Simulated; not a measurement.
# Bridging oxygens in 58SiO₂–21B₂O₃–11Na₂O–11K₂O (mol %) glass

A 58SiO₂–21B₂O₃–11Na₂O–11K₂O (mol %) glass at 2.32 g/cm³. 65 atoms were melted at 3000 K with Guillot and Sator's pair potential (2007) with the boron terms of Wang and co-workers (2018) and cooled to 300 K at 20 K/ps; the structure is a snapshot at 300 K.

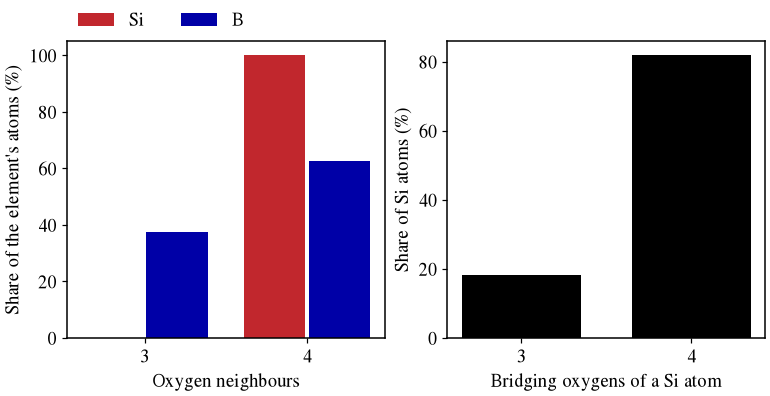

All 11 Si atoms have four oxygen neighbours. Of the 8 B atoms 5 have four oxygen neighbours and 3 have three. Bonds to Na and K aren't counted here. An oxygen bridges where it is bound to two or more Si or B atoms: 35 of the 38 oxygens do, 3 hang on one such atom. On average a Si atom has 3.82 bridging oxygens. Neighbouring units (each a Si or B atom with its oxygens) share one corner each, never an edge.

Values given without a source come from calculations.

Run time: 4.6 s on 4 threads of Arm Neoverse V2, shared host (SCF, PBE, K4Na4Si11B8O38, 65 atoms, k-mesh 1×1×1, cutoff 420 eV).
